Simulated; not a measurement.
# blue phosphorene on ZrC(111): work function and capacitance, part 2 of 5

Wanted: Δφ, ε and EOT of blue phosphorene on ZrC(111).

Plane-wave DFT, PBE-D3(BJ), built-in PAW.

So far, work function, upper face (eV): step 2 (the bare metal) 4.43.

**3. Film on the metal, relaxed, 9 atoms, units 1**

System of this step: 1 unit of blue phosphorene on ZrC(111). The cell holds 9 atoms: 4 Zr, 3 C and 2 P. Cell: a = 3.280 Å, b = 3.280 Å, c = 30.567 Å, α = 90.0°, β = 90.0°, γ = 120.0°. Regions: metal, 7 atoms (4 Zr and 3 C); film, 2 atoms (2 P). Vacuum lies along c.

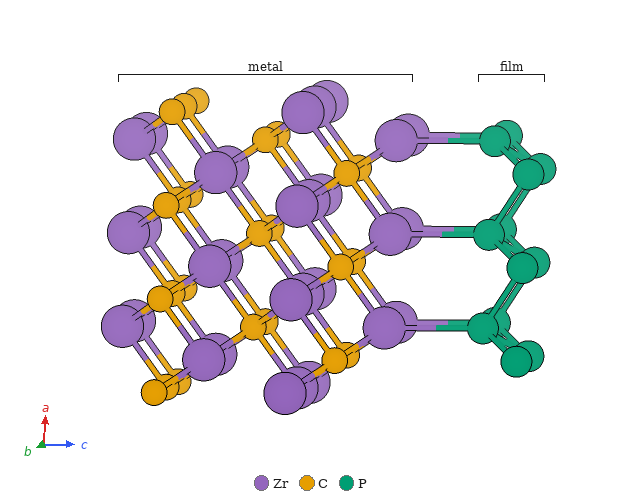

The cell of this step (zirconium purple, carbon orange, phosphorus teal). 3×2×1 cells are drawn. Some periodic images of atoms are drawn too.

The structure is relaxed first, because levels and dipoles at a surface follow the positions of the outer atoms.

The input, input.yaml:

```yaml
crystal:
  lattice:
    - [3.28, 0.0, 0.0]
    - [-1.64, 2.8405633244, 0.0]
    - [0.0, 0.0, 30.566700718]
  atoms:
    - { symbol: Zr, position: [0.66666667, 0.33333333, 0.294438058] }
    - { symbol: C, position: [0.0, 0.0, 0.3392946096] }
    - { symbol: Zr, position: [0.33333333, 0.66666667, 0.3841511611] }
    - { symbol: C, position: [0.66666667, 0.33333333, 0.4290077127] }
    - { symbol: Zr, position: [0.0, 0.0, 0.4738642642] }
    - { symbol: C, position: [0.33333333, 0.66666667, 0.5187208158] }
    - { symbol: Zr, position: [0.66666667, 0.33333333, 0.5635773673] }
    - { symbol: P, position: [0.66666667, 0.33333333, 0.6649949206] }
    - { symbol: P, position: [0.33333333, 0.66666667, 0.705561942] }
kpoints:
  mp_grid: { grid: [12, 12, 1] }
hamiltonian:
  xc: pbe
  dispersion: d3bj
scf:
  occupations: { method: fermi_dirac, width: 0.1 }
  convergence: { dr2_threshold: 1.0e-09 }
efield:
  axis: 3
  dipole_correction: true
  ramp_position: 0.97
  ramp_width: 0.06
relax:
  f_tol: 0.01
  max_steps: 90
  constraints: [{ sites: [0, 1, 2] }]
output:
  write_potential: true
  write_density: true
  volumetric_format: npy
```

Started as:

```bash
$ dft run input.yaml --threads 4 --pin off --max-ram 8192MiB --backend cpu --events-out ev --progress --plain --runs-dir out
```

Numbers of over 12 decimals in the logs are rounded to 6 here.

The log of the run:

```text
[...]
Crystal: 9 atoms, lattice volume = 284.791 Å³
Basis set: ecut = 420 eV, 5683 PW (Γ), exchange–correlation on 48×48×432 points (8 copies of the dense FFT grid, shifted against one another)
Bands: 44, of which v1, the nominal top of the filled ones, is band 35 counted from 1 (34 counted from 0)
Symmetry: 6 space group operations
[...]
k-points: 19 of 144 (time reversal used)
[...]
SCF iter   1: F=—  HF=-19006.572657 eV  |F-HF|=—  |Δ(HF+E_count)|=         —  Δρ=5.33e-3  dr2=2.40e0  ethr=1.77e-3  p=0.005 e·Å  D=3.33e-3 V/Å  ΔV_dip=-0.10 eV  dr2_dipole=8.86e-1  V_vac-E_F(+/−)=4.56/4.67 eV  ⟨swp⟩=8.2  Hψ=4159  notcnv=0
[...]
SCF iter  11: F=-19006.527257 eV  HF=-19006.527257 eV  |F-HF|=5.53e-10  |Δ(HF+E_count)|=   7.85e-9  Δρ=1.94e-7  dr2=2.54e-10  ethr=1.43e-12  p=-0.011 e·Å  D=-7.00e-3 V/Å  ΔV_dip=0.21 eV  dr2_dipole=2.96e-12  V_vac-E_F(+/−)=4.55/4.34 eV  ⟨swp⟩=9.1  Hψ=5242  notcnv=0
SCF 1 converged in 11 iterations: F = -19006.527257 eV  dr2 = 2.54e-10
[...]
relax step   1: F+E_penalty+E_count = -19006.52725701 eV  Δ(F+E_penalty+E_count) = +0.000e0 eV  max|allowed force component| = 1.848e0 eV/Å  Δτ_max = 0.0000 Å  (11 SCF iters, accepted)
[...]
SCF iter  11: F=-19006.896623 eV  HF=-19006.896623 eV  |F-HF|=1.86e-9  |Δ(HF+E_count)|=   3.37e-9  Δρ=2.99e-7  dr2=4.71e-10  ethr=1.43e-12  p=-0.016 e·Å  D=-9.86e-3 V/Å  ΔV_dip=0.30 eV  dr2_dipole=3.79e-11  V_vac-E_F(+/−)=4.62/4.32 eV  ⟨swp⟩=7.6  Hψ=5455  notcnv=0
SCF 2 converged in 11 iterations: F = -19006.896623 eV  dr2 = 4.71e-10
relax step   2: F+E_penalty+E_count = -19006.89662282 eV  Δ(F+E_penalty+E_count) = -3.694e-1 eV  max|allowed force component| = 6.309e-1 eV/Å  Δτ_max = 0.1949 Å  (11 SCF iters, accepted)
[...]
SCF iter  12: F=-19007.087749 eV  HF=-19007.087749 eV  |F-HF|=2.55e-11  |Δ(HF+E_count)|=   1.80e-9  Δρ=1.23e-7  dr2=9.52e-11  ethr=1.43e-12  p=-0.021 e·Å  D=-1.34e-2 V/Å  ΔV_dip=0.41 eV  dr2_dipole=9.24e-12  V_vac-E_F(+/−)=4.72/4.31 eV  ⟨swp⟩=8.1  Hψ=4827  notcnv=0
SCF 3 converged in 12 iterations: F = -19007.087749 eV  dr2 = 9.52e-11
relax step   3: F+E_penalty+E_count = -19007.08774920 eV  Δ(F+E_penalty+E_count) = -1.911e-1 eV  max|allowed force component| = 4.234e-1 eV/Å  Δτ_max = 0.1950 Å  (12 SCF iters, accepted)
[...]
relax step   4: F+E_penalty+E_count = -19007.14228956 eV  Δ(F+E_penalty+E_count) = -5.454e-2 eV  max|allowed force component| = 8.761e-1 eV/Å  Δτ_max = 0.1949 Å  (11 SCF iters, accepted)
[...]
relax step   5: F+E_penalty+E_count = -19007.19517683 eV  Δ(F+E_penalty+E_count) = -5.289e-2 eV  max|allowed force component| = 1.458e-1 eV/Å  Δτ_max = 0.1035 Å  (12 SCF iters, accepted)
SCF iter   1: F=—  HF=-19007.196631 eV  |F-HF|=—  |Δ(HF+E_count)|=         —  Δρ=5.45e-4  dr2=1.55e-3  ethr=5.67e-5  p=-0.023 e·Å  D=-1.44e-2 V/Å  ΔV_dip=0.44 eV  dr2_dipole=4.29e-4  V_vac-E_F(+/−)=4.77/4.33 eV  ⟨swp⟩=2.1  Hψ=1673  notcnv=0
[...]
SCF iter   8: F=-19007.196451 eV  HF=-19007.196451 eV  |F-HF|=3.22e-9  |Δ(HF+E_count)|=   4.44e-9  Δρ=4.36e-7  dr2=9.38e-10  ethr=1.43e-12  p=-0.023 e·Å  D=-1.44e-2 V/Å  ΔV_dip=0.44 eV  dr2_dipole=9.92e-12  V_vac-E_F(+/−)=4.77/4.33 eV  ⟨swp⟩=9.1  Hψ=5454  notcnv=0
SCF 6 converged in 8 iterations: F = -19007.196451 eV  dr2 = 9.38e-10
relax step   6: F+E_penalty+E_count = -19007.19645085 eV  Δ(F+E_penalty+E_count) = -1.274e-3 eV  max|allowed force component| = 5.217e-3 eV/Å  Δτ_max = 0.0133 Å  (8 SCF iters, accepted)
NSCF: frozen V_eff on 19 k-points
the band table was solved once a step of the walk had ended and its energy, with any forces and stress, was formed, with the checks that follow a solve (3948 applications of the Hamiltonian). They found nothing against the state; the energy, forces and stress were not computed again (output.eigenvalues in the input reference)
SCF converged after 8 iterations
Free energy (F): -19007.196451 eV
[...]
Internal energy: -19007.033318 eV  (E = F + TS)
E sigma→0 (E₀):  -19007.114885 eV
Entropy (-TS):   -0.163133 eV (-18.126 meV/atom)
Fermi energy:    4.036755 eV
Dipole field:    D = -0.014440 V/Å  (p = -0.022726 e·Å, saw-weighted, corrected)
Work function:   Φ+ = 4.7687 eV   Φ− = 4.3273 eV
[...]
--- Forces (eV/Å), atoms counted from 1 ---
  atom   1  Zr    -0.00000000     0.00000000     2.00777289
  atom   2  C      0.00000000    -0.00000000    -1.63360693
  atom   3  Zr    -0.00000000     0.00000000    -0.37374396
  atom   4  C     -0.00000000     0.00000000    -0.00337423
  atom   5  Zr     0.00000000    -0.00000000     0.00277265
  atom   6  C     -0.00000000     0.00000000    -0.00392224
  atom   7  Zr     0.00000000    -0.00000000     0.00081023
  atom   8  P      0.00000000    -0.00000000     0.00521655
  atom   9  P     -0.00000000     0.00000000    -0.00194302
  max |Σ_I F_I| component: 1.81e-5 eV/Å
--- Band table (eV; the first three rows and the last of 19) ---
  k-point 0: bands = [... 31 lower, 2.9520, 2.9520, 3.5259, 4.4554, 4.9820, 4.9820, 5.7960, 5.7960, ... 5 higher]
  k-point 1: bands = [... 31 lower, 2.5749, 2.8951, 3.5467, 4.4420, 4.7322, 5.1203, 5.3387, 5.7376, ... 5 higher]
  k-point 2: bands = [... 31 lower, 2.1002, 2.7590, 3.4588, 3.9324, 4.5238, 4.8551, 5.4053, 5.5247, ... 5 higher]
  k-point 18: bands = [... 31 lower, 1.4474, 1.6286, 3.3481, 4.0101, 4.3113, 4.4969, 5.3351, 6.3410, ... 5 higher]
--- Relaxed structure (6 steps of the walk, 6 accepted, 0 SCFs on fresh bases) ---
  F+E_penalty+E_count = -19007.19645085 eV   max|allowed force component| = 5.217e-3 eV/Å
  atoms:
    - { symbol: Zr, position: [0.666667, 0.333333, 0.294438058] }
    - { symbol: C, position: [-3.540834784316654e-17, 1.2335811424934132e-17, 0.3392946096] }
    - { symbol: Zr, position: [0.333333, 0.666667, 0.3841511611] }
    - { symbol: C, position: [0.666667, 0.333333, 0.428761] }
    - { symbol: Zr, position: [-3.5408347843166426e-17, 1.2335811424934583e-17, 0.470264] }
    - { symbol: C, position: [0.333333, 0.666667, 0.519776] }
    - { symbol: Zr, position: [0.666667, 0.333333, 0.556738] }
    - { symbol: P, position: [0.666667, 0.333333, 0.643152] }
    - { symbol: P, position: [0.333333, 0.666667, 0.683596] }
```

Wall time 94 s (4 threads of Intel Xeon at 2.50GHz (Skylake/Cascade Lake), shared host); peak memory 0.78 GiB.

Relaxation path:

```
step  energy less that of the first step (eV)  largest force component (eV/Å)
   1                                   0.0000                          1.8475
   2                                  -0.3694                          0.6309
   3                                  -0.5605                          0.4234
   4                                  -0.6150                          0.8761
   5                                  -0.6679                          0.1458
   6                                  -0.6692                          0.0052
```

The run keeps the 6 symmetry operations that it works with, so distortions that break them were not tested.

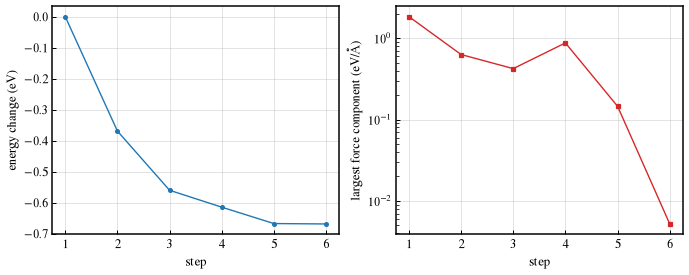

Energy and largest force along the relaxation.

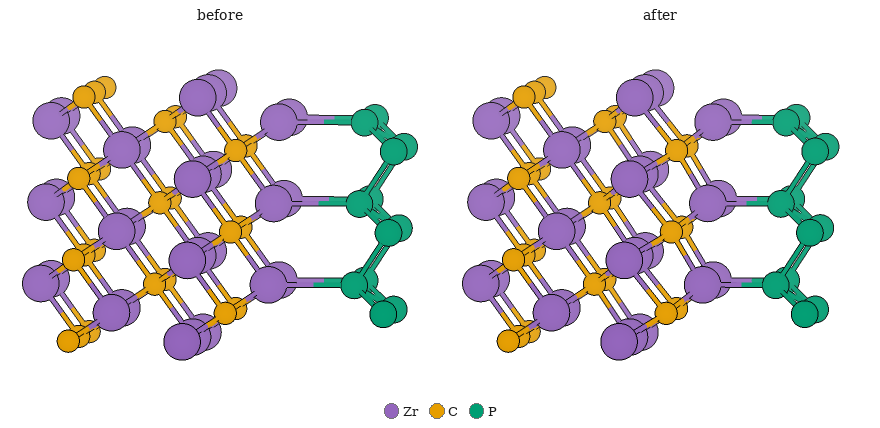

The structure before and after the relaxation, drawn at the same scale.

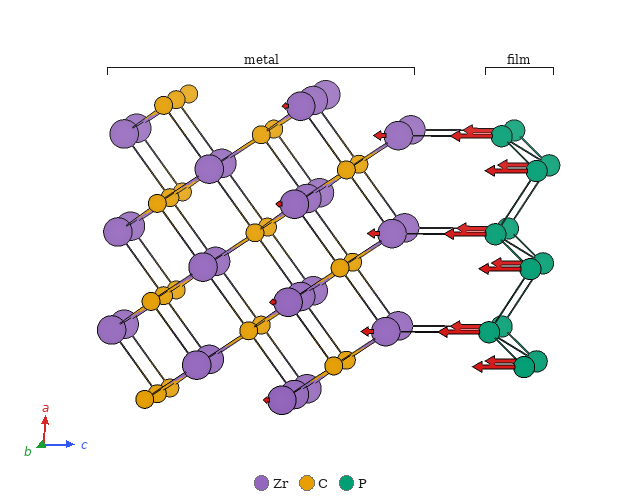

Displacements in the relaxation, exaggerated; the longest in the cell stands for 0.67 Å. 3×2×1 cells are drawn. Some periodic images of atoms are drawn too.

The atoms that moved most (Å):

```
atom     dx     dy      dz  length
  P9  0.000  0.000  -0.671   0.671
  P8  0.000  0.000  -0.668   0.668
 Zr7  0.000  0.000  -0.209   0.209
 Zr5  0.000  0.000  -0.110   0.110
  C6  0.000  0.000   0.032   0.032
  C4  0.000  0.000  -0.008   0.008
```

The relaxed structure:

```cif
data_structure
_symmetry_space_group_name_H-M 'P 1'
_symmetry_Int_Tables_number 1
_cell_length_a 3.2800
_cell_length_b 3.2800
_cell_length_c 30.5667
_cell_angle_alpha 90.000
_cell_angle_beta 90.000
_cell_angle_gamma 120.000
_cell_volume 284.79
loop_
_atom_site_label
_atom_site_type_symbol
_atom_site_fract_x
_atom_site_fract_y
_atom_site_fract_z
_atom_site_occupancy
Zr1 Zr 0.66667 0.33333 0.29444 1
C2 C 0.00000 0.00000 0.33929 1
Zr3 Zr 0.33333 0.66667 0.38415 1
C4 C 0.66667 0.33333 0.42876 1
Zr5 Zr 0.00000 0.00000 0.47026 1
C6 C 0.33333 0.66667 0.51978 1
Zr7 Zr 0.66667 0.33333 0.55674 1
P8 P 0.66667 0.33333 0.64315 1
P9 P 0.33333 0.66667 0.68360 1
```

Numbers from this step:

```
energy at zero smearing        : -19007.1149 eV
work function, upper face      : 4.769 eV
work function, lower face      : 4.327 eV
dipole along the normal        : -0.02273 e·Å
step between the vacuum levels : 0.4414 eV
```

Running mean over 2.742 and then 4.44 Å of the planar mean; the ramp of the sawtooth is left out. Table of electron's electrostatic potential energy less the Fermi level by z:

```
z (Å)  electron's electrostatic potential energy less the Fermi level (eV)
    4                                                                 4.27
    5                                                                 3.89
    6                                                                 2.26
    7                                                               -0.495
    8                                                                -3.67
    9                                                                -6.68
   10                                                                -8.90
   11                                                                -9.83
   12                                                               -10.00
   13                                                                -10.0
   14                                                                -10.2
   15                                                                -10.2
   16                                                                -9.46
   17                                                                -8.56
   18                                                                -8.04
   19                                                                -7.56
   20                                                                -6.25
   21                                                                -4.19
   22                                                                -1.67
   23                                                                 1.46
   24                                                                 3.72
   25                                                                 4.66
   26                                                                 4.76
   27                                                                 4.77
```

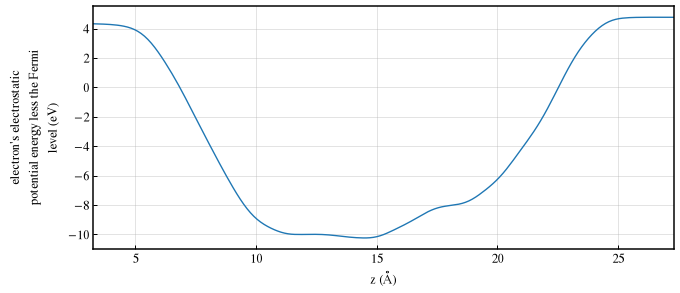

Electron's electrostatic potential energy less the Fermi level, plotted against z.

The relaxation took 6 steps and lowered the energy by 0.67 eV; the largest force on the free atoms ends at 0.0052 eV/Å.

The work function is now 4.77 eV, +0.34 eV from the bare metal.

**4. Atoms held, 9 atoms, units 1, field 0.1 V/Å**

A sawtooth potential applies the field, turning back in the middle of the vacuum. With the dipole correction the typed value is the field outside the slab. The induced dipole is small, so the SCF threshold is tight.

The input, input.yaml:

```yaml
crystal:
  lattice:
    - [3.28, 0.0, 0.0]
    - [-1.64, 2.8405633244, 0.0]
    - [0.0, 0.0, 30.566700718]
  atoms:
    - { symbol: Zr, position: [0.6666666667, 0.3333333333, 0.294438058] }
    - { symbol: C, position: [0.0, 0.0, 0.3392946096] }
    - { symbol: Zr, position: [0.3333333333, 0.6666666667, 0.3841511611] }
    - { symbol: C, position: [0.6666666667, 0.3333333333, 0.4287610333] }
    - { symbol: Zr, position: [0.0, 0.0, 0.4702637051] }
    - { symbol: C, position: [0.3333333333, 0.6666666667, 0.5197764978] }
    - { symbol: Zr, position: [0.6666666667, 0.3333333333, 0.5567381383] }
    - { symbol: P, position: [0.6666666667, 0.3333333333, 0.6431515549] }
    - { symbol: P, position: [0.3333333333, 0.6666666667, 0.6835960725] }
kpoints:
  mp_grid: { grid: [12, 12, 1] }
hamiltonian:
  xc: pbe
  dispersion: d3bj
scf:
  occupations: { method: fermi_dirac, width: 0.1 }
  convergence: { dr2_threshold: 1.0e-10 }
efield:
  axis: 3
  dipole_correction: true
  ramp_position: 0.9378
  ramp_width: 0.0802
  amplitude: 0.1
output:
  write_potential: true
  write_density: true
  volumetric_format: npy
```

The log of the run:

```text
[...]
Crystal: 9 atoms, lattice volume = 284.791 Å³
Basis set: ecut = 420 eV, 5683 PW (Γ)
Bands: 44, of which v1, the nominal top of the filled ones, is band 35 counted from 1 (34 counted from 0)
Symmetry: 6 space group operations
[...]
k-points: 19 of 144 (time reversal used)
[...]
SCF iter   1: F=—  HF=-19019.236651 eV  |F-HF|=—  |Δ(HF+E_count)|=         —  Δρ=8.51e-2  dr2=1.38e2  ethr=3.10e-3  p=0.077 e·Å  D=4.88e-2 V/Å  ΔV_dip=-1.49 eV  dr2_dipole=7.93e-1  V_vac-E_F(+/−)=8.42/7.17 eV  ⟨swp⟩=7.8  Hψ=4072  notcnv=0
[...]
SCF iter  17: F=-19007.198141 eV  HF=-19007.198141 eV  |F-HF|=1.46e-11  |Δ(HF+E_count)|=  1.46e-11  Δρ=1.04e-7  dr2=5.77e-11  ethr=1.00e-12  p=0.057 e·Å  D=3.63e-2 V/Å  ΔV_dip=-1.11 eV  dr2_dipole=3.86e-13  V_vac-E_F(+/−)=5.35/3.72 eV  ⟨swp⟩=12.4  Hψ=4032  notcnv=0
SCF 1 converged in 17 iterations: F = -19007.198141 eV  dr2 = 5.77e-11
[...]
WARN: The output density's exchange-correlation potential varies sharply where the density is thin. Do not read a vacuum level from v_tot or v_xc, or from such a field of the output density. On a cell that repeats whose density bears no net charge and no dipole along the vacuum's axis use v_es (v_loc + v_h of the components); under efield.dipole_correction with no amplitude use v_es + v_field, which holds any externa [...]
SCF converged after 17 iterations
Free energy (F): -19007.198141 eV
[...]
Internal energy: -19007.034909 eV  (E = F + TS)
E sigma→0 (E₀):  -19007.116525 eV
Entropy (-TS):   -0.163233 eV (-18.137 meV/atom)
Fermi energy:    4.033341 eV
Dipole field:    D = 0.036324 V/Å  (p = 0.057169 e·Å, saw-weighted, corrected)
Work function:   not extracted (applied field tilts the vacuum); planar V_es + V_field profile in the machine report
[...]
--- Band table (eV; the first three rows and the last of 19) ---
  k-point 0: bands = [... 31 lower, 2.9486, 2.9486, 3.5047, 4.4495, 4.9785, 4.9785, 5.7930, 5.7930, ... 5 higher]
  k-point 1: bands = [... 31 lower, 2.5712, 2.8917, 3.5283, 4.4359, 4.7275, 5.1168, 5.3353, 5.7345, ... 5 higher]
  k-point 2: bands = [... 31 lower, 2.0968, 2.7556, 3.4474, 3.9261, 4.5202, 4.8481, 5.4008, 5.5212, ... 5 higher]
  k-point 18: bands = [... 31 lower, 1.4439, 1.6249, 3.3465, 4.0072, 4.3082, 4.4951, 5.3359, 6.3386, ... 5 higher]
```

The job ended after 32 s (4 threads; peak memory 0.78 GiB; 100 s of CPU time).

The column dr2 measures how far the density is from self-consistency, as an energy; F and HF (Harris–Foulkes) agree once it is small.

Numbers from this step:

| Quantity | Value |
| --- | --- |
| energy at zero smearing | -19007.1165 eV |
| dipole along the normal | 0.05717 e·Å |

The dipole is 0.0572 e·Å.

**5. Single point, 9 atoms, units 1, field -0.1 V/Å**

input.yaml: that of step 4 with these lines changed.

```diff
@@ -28,3 +28,3 @@
   ramp_width: 0.0802
-  amplitude: 0.1
+  amplitude: -0.1
 output:
```

The log of the run:

```text
[...]
Crystal: 9 atoms, lattice volume = 284.791 Å³
Basis set: ecut = 420 eV, 5683 PW (Γ)
Bands: 44, of which v1, the nominal top of the filled ones, is band 35 counted from 1 (34 counted from 0)
Symmetry: 6 space group operations
[...]
k-points: 19 of 144 (time reversal used)
[...]
SCF iter   1: F=—  HF=-19019.273313 eV  |F-HF|=—  |Δ(HF+E_count)|=         —  Δρ=8.51e-2  dr2=1.38e2  ethr=3.10e-3  p=-0.077 e·Å  D=-4.88e-2 V/Å  ΔV_dip=1.49 eV  dr2_dipole=7.83e-1  V_vac-E_F(+/−)=7.18/8.45 eV  ⟨swp⟩=7.7  Hψ=4081  notcnv=0
[...]
SCF iter  17: F=-19007.202681 eV  HF=-19007.202681 eV  |F-HF|=8.73e-11  |Δ(HF+E_count)|=  9.09e-11  Δρ=6.22e-8  dr2=1.88e-11  ethr=1.00e-12  p=-0.102 e·Å  D=-6.51e-2 V/Å  ΔV_dip=1.99 eV  dr2_dipole=4.10e-12  V_vac-E_F(+/−)=4.11/4.88 eV  ⟨swp⟩=14.7  Hψ=3915  notcnv=0
SCF 1 converged in 17 iterations: F = -19007.202681 eV  dr2 = 1.88e-11
[...]
SCF converged after 17 iterations
Free energy (F): -19007.202681 eV
[...]
Internal energy: -19007.039650 eV  (E = F + TS)
E sigma→0 (E₀):  -19007.121166 eV
Entropy (-TS):   -0.163031 eV (-18.115 meV/atom)
Fermi energy:    4.058586 eV
Dipole field:    D = -0.065129 V/Å  (p = -0.102503 e·Å, saw-weighted, corrected)
Work function:   not extracted (applied field tilts the vacuum); planar V_es + V_field profile in the machine report
[...]
--- Band table (eV; the first three rows and the last of 19) ---
  k-point 0: bands = [... 31 lower, 2.9738, 2.9738, 3.5653, 4.4797, 5.0038, 5.0038, 5.8173, 5.8173, ... 5 higher]
  k-point 1: bands = [... 31 lower, 2.5969, 2.9169, 3.5834, 4.4666, 4.7552, 5.1421, 5.3605, 5.7591, ... 5 higher]
  k-point 2: bands = [... 31 lower, 2.1221, 2.7808, 3.4884, 3.9571, 4.5458, 4.8804, 5.4281, 5.5466, ... 5 higher]
  k-point 18: bands = [... 31 lower, 1.4694, 1.6507, 3.3681, 4.0313, 4.3327, 4.5170, 5.3527, 6.3617, ... 5 higher]
```

Run time: 32 s. Hardware: 4 threads; peak memory 0.79 GiB.

Numbers from this step:

* energy at zero smearing: -19007.1212 eV
* dipole along the normal: -0.1025 e·Å

The dipole is -0.103 e·Å.

(Continued in part 3 of 5.)

[Logs are printed without paths, hosts, clocks, repeated set-up lines and the standing remarks that a program may print on its own settings, such as how far it seeks lower states.]

[Hosts, paths, dates, database ids (printed as entryN), source tags and the programs' standing remarks are cut or masked in the printed files.]

[Maps of the electrostatic potential energy from the program leave out the sawtooth potential of an applied field or a dipole correction, so their vacuum need not be flat; planar profiles and work functions include it.]
